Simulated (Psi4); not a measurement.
# Run report: AlHF, single-point calculation

The run: single-point calculation of AlHF, multiplicity 2. Method and program: wB97X-D/def2-SVP, UKS (Psi4 1.11).

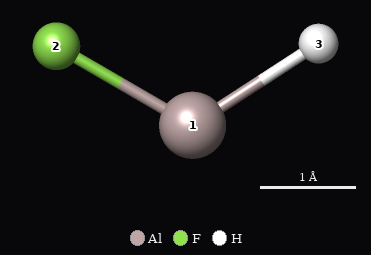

**Figure 1.** The structure (ball-and-stick view, seen on its broad side; atoms are numbered from 1 in the order of the input). Sticks mark near contacts. Bond lengths as drawn: Al–F 1.66 Å and Al–H 1.58 Å.

## Input (input.dat)
```
memory 1600 mb

molecule {
  0 2
  Al    -0.411500     0.301600    -1.162100
  F     -1.152700     1.713100    -0.697800
  H     -0.499600    -0.078200    -2.693300
  symmetry c1
}

set {
  basis def2-SVP
  reference uks
}

energy("wb97x-d")
```

Launch command:
```bash
psi4 input.dat output.dat -n 1
```

## The program's output
```
Psi4 1.11 release

   => Loading Basis Set <=

    Name: DEF2-SVP
    Role: ORBITAL
    Keyword: BASIS

   => WB97X-D: Empirical Dispersion <=

    Chai and Head-Gordon Dispersion Correction

        s6 =       1.000000

         ---------------------------------------------------------
                                   SCF
                              UKS Reference
                        1 Threads,   1525 MiB Core
         ---------------------------------------------------------

  ==> Geometry <==

    Molecular point group: c1
    Full point group: Cs

    Geometry (in Angstrom), charge = 0, multiplicity = 2:

       Center              X                  Y                   Z               Mass
    ------------   -----------------  -----------------  -----------------  -----------------
         AL           0.637715109798     0.157265077071    -0.000000000000    26.981538530000
         F           -0.954465192003    -0.314164733776     0.000000000000    18.998403162730
         H            0.919583942290     1.711978250383     0.000000000000     1.007825032230

  Running in c1 symmetry.

  Rotational constants: A =      9.16179  B =      0.51412  C =      0.48681 [cm^-1]
  Rotational constants: A = 274663.59977  B =  15413.06767  C =  14594.10261 [MHz]
  Nuclear repulsion =   43.365477456995556

  Charge       = 0
  Multiplicity = 2
  Electrons    = 23
  Nalpha       = 12
  Nbeta        = 11

  ==> Algorithm <==

  SCF Algorithm Type is DF.
  DIIS enabled.
  MOM disabled.
  Fractional occupation disabled.
  Guess Type is SAD.
  Energy threshold   = 1.00e-06
  Density threshold  = 1.00e-06
  Integral threshold = 1.00e-12

  ==> Primary Basis <==

  Basis Set: DEF2-SVP
    Blend: DEF2-SVP
    Number of shells: 17
    Number of basis functions: 37
    Number of Cartesian functions: 39
    Spherical Harmonics?: true
    Max angular momentum: 2

  ==> DFT Potential <==

   => LibXC <=

    Version 7.1.2

   => Composite Functional: WB97X-D <=

    wB97X-D Hyb-GGA Exchange-Correlation Functional

    Deriv               =              1
    GGA                 =           TRUE
    Meta                =          FALSE

    Exchange Hybrid     =           TRUE
    MP2 Hybrid          =          FALSE

   => Exchange-Correlation Functionals <=

    1.0000   wB97X-D range-separated functional

   => Exact (HF) Exchange <=

    0.7780            HF,LR [omega = 0.2000]
    0.2220               HF

   => LibXC Density Thresholds  <==

    XC_HYB_GGA_XC_WB97X_D:  1.00E-14

   => Molecular Quadrature <=

    Radial Scheme          =       TREUTLER
    Pruning Scheme         =           NONE
    Nuclear Scheme         =       TREUTLER

    Blocking Scheme        =         OCTREE
    BS radius alpha        =              1
    Pruning alpha          =              1
    Radial Points          =             75
    Spherical Points       =            302
    Total Points           =          65672
    Total Blocks           =            552
    Max Points             =            255
    Max Functions          =             37
    Weights Tolerance      =       1.00E-15

   => Loading Basis Set <=

    Name: (DEF2-SVP AUX)
    Role: JKFIT
    Keyword: DF_BASIS_SCF

  ==> Integral Setup <==

  DFHelper Memory: AOs need 0.007 GiB; user supplied 1.057 GiB.
  SCF_SUBTYPE=INCORE selected. In-core MEM_DF algorithm will be used.
  Using in-core AOs.

  ==> MemDFJK: Density-Fitted J/K Matrices <==

    J tasked:                   Yes
    K tasked:                   Yes
    wK tasked:                  Yes
    Omega:                2.000E-01
    Memory [MiB]:              1082
    Algorithm:                 Core
    Schwarz Cutoff:           1E-12
    Mask sparsity (%):       0.1461
    Fitting Condition:        1E-10

   => Auxiliary Basis Set <=

  Basis Set: (DEF2-SVP AUX)
    Blend: DEF2-UNIVERSAL-JKFIT
    Number of shells: 69
    Number of basis functions: 223
    Number of Cartesian functions: 268
    Spherical Harmonics?: true
    Max angular momentum: 4

  Cached 100.0% of DFT collocation blocks in 0.060 [GiB].

  Minimum eigenvalue in the overlap matrix is 3.8829731520E-02.
  Reciprocal condition number of the overlap matrix is 1.1997173201E-02.
    Using symmetric orthogonalization.

  ==> Pre-Iterations <==

  SCF Guess: Superposition of Atomic Densities via on-the-fly atomic UHF (no occupation information).

   -------------------------
    Irrep   Nso     Nmo
   -------------------------
     A         37      37
   -------------------------
    Total      37      37
   -------------------------

  ==> Iterations <==

                           Total Energy        Delta E     RMS |[F,P]|

   @DF-UKS iter SAD:  -342.00522997424821   -3.42005e+02   0.00000e+00
   @DF-UKS iter   1:  -342.61898835346938   -6.13758e-01   1.20613e-02 ADIIS/DIIS
   @DF-UKS iter   2:  -342.57903939247296    3.99490e-02   1.62274e-02 ADIIS/DIIS
   @DF-UKS iter   3:  -342.69181456825862   -1.12775e-01   3.46032e-04 ADIIS/DIIS
   @DF-UKS iter   4:  -342.69206417586247   -2.49608e-04   1.37727e-04 ADIIS/DIIS
   @DF-UKS iter   5:  -342.69212281713914   -5.86413e-05   4.84123e-05 DIIS
   @DF-UKS iter   6:  -342.69213240333562   -9.58620e-06   1.59476e-05 DIIS
   @DF-UKS iter   7:  -342.69213357280449   -1.16947e-06   3.80288e-06 DIIS
   @DF-UKS iter   8:  -342.69213361913870   -4.63342e-08   8.87409e-07 DIIS
  Energy and wave function converged.

  ==> Post-Iterations <==

   Electrons on quadrature grid:
      Nalpha   =   11.9999954934 ; deviation = -4.507e-06
      Nbeta    =   10.9999962632 ; deviation = -3.737e-06
      Ntotal   =   22.9999917566 ; deviation = -8.243e-06

   @Spin Contamination Metric:   2.622668864E-03
   @S^2 Expected:                7.500000000E-01
   @S^2 Observed:                7.526226689E-01
   @S   Expected:                5.000000000E-01
   @S   Observed:                5.000000000E-01

    Orbital Energies [Eh]
    ---------------------

    Alpha Occupied:

       1A    -56.203109     2A    -24.770199     3A     -4.277297
       4A     -2.821651     5A     -2.818347     6A     -2.815494
       7A     -1.216342     8A     -0.548278     9A     -0.492723
      10A     -0.487589    11A     -0.453877    12A     -0.282808

    Alpha Virtual:

      13A      0.007026    14A      0.095179    15A      0.149298
      16A      0.179603    17A      0.355136    18A      0.380646
      19A      0.441353    20A      0.475073    21A      0.506551
      22A      0.543174    23A      0.557759    24A      0.750822
      25A      0.903617    26A      1.347868    27A      1.353011
      28A      1.356009    29A      1.612707    30A      1.648725
      31A      1.803545    32A      2.112326    33A      3.188446
      34A      3.191043    35A      3.250151    36A      3.264616
      37A      3.549269

    Beta Occupied:

       1A    -56.200531     2A    -24.768496     3A     -4.274193
       4A     -2.819533     5A     -2.814287     6A     -2.811702
       7A     -1.212127     8A     -0.538978     9A     -0.486079
      10A     -0.483818    11A     -0.428966

    Beta Virtual:

      12A     -0.050861    13A      0.017683    14A      0.102165
      15A      0.160110    16A      0.191770    17A      0.381783
      18A      0.395187    19A      0.457294    20A      0.501649
      21A      0.537849    22A      0.561994    23A      0.579888
      24A      0.770920    25A      0.921667    26A      1.349934
      27A      1.354560    28A      1.362305    29A      1.636149
      30A      1.671218    31A      1.807394    32A      2.133131
      33A      3.190718    34A      3.193186    35A      3.252485
      36A      3.269410    37A      3.553523

    Final Occupation by Irrep:
              A
    DOCC [    11 ]
    SOCC [     1 ]
    NA   [    12 ]
    NB   [    11 ]

  @DF-UKS Final Energy:  -342.69213361913870

   => Energetics <=

    Nuclear Repulsion Energy =             43.3654774569955563
    One-Electron Energy =                -563.5622002380416689
    Two-Electron Energy =                 198.6763252891589957
    DFT Exchange-Correlation Energy =     -21.1715448398055663
    Empirical Dispersion Energy =          -0.0001912874460753
    VV10 Nonlocal Energy =                  0.0000000000000000
    Total Energy =                       -342.6921336191387581

  UHF NO Occupations:
  HONO-2 :   10  A 1.9999094
  HONO-1 :   11  A 1.9988212
  HONO-0 :   12  A 1.0000000
  LUNO+0 :   13  A 0.0011788
  LUNO+1 :   14  A 0.0000906
  LUNO+2 :   15  A 0.0000389
  LUNO+3 :   16  A 0.0000015

Computation Completed

Properties will be evaluated at   0.000000,   0.000000,   0.000000 [a0]

Properties computed using the SCF density matrix

 Multipole Moments:

 ------------------------------------------------------------------------------------
     Multipole            Electronic (a.u.)      Nuclear  (a.u.)        Total (a.u.)
 ------------------------------------------------------------------------------------

 L = 1.  Multiply by 2.5417464519 to convert [e a0] to [Debye]
 Dipole X            :         -0.5695304            1.1710513            0.6015209
 Dipole Y            :         -1.7377343            1.7554453            0.0177110
 Dipole Z            :          0.0000000            0.0000000            0.0000000
 Magnitude           :                                                    0.6017816

 ------------------------------------------------------------------------------------

	total time  =          4 seconds =       0.07 minutes

    Psi4 run time: 0:00:04.46
```

## Summary

| quantity | value |
| --- | --- |
| outcome | converged |
| total energy | −342.692134 hartree |
| dispersion energy | −0.000191 hartree |
| basis functions | 37 |
| ⟨S²⟩ | 0.753 |
| dipole moment | 1.53 D |
| hardware | 1 thread of Intel Xeon @ 2.50GHz (Skylake/Cascade Lake), 176 GiB of memory available, shared host |
| wall time | 6.3 s |
| peak memory | 0.26 GiB |
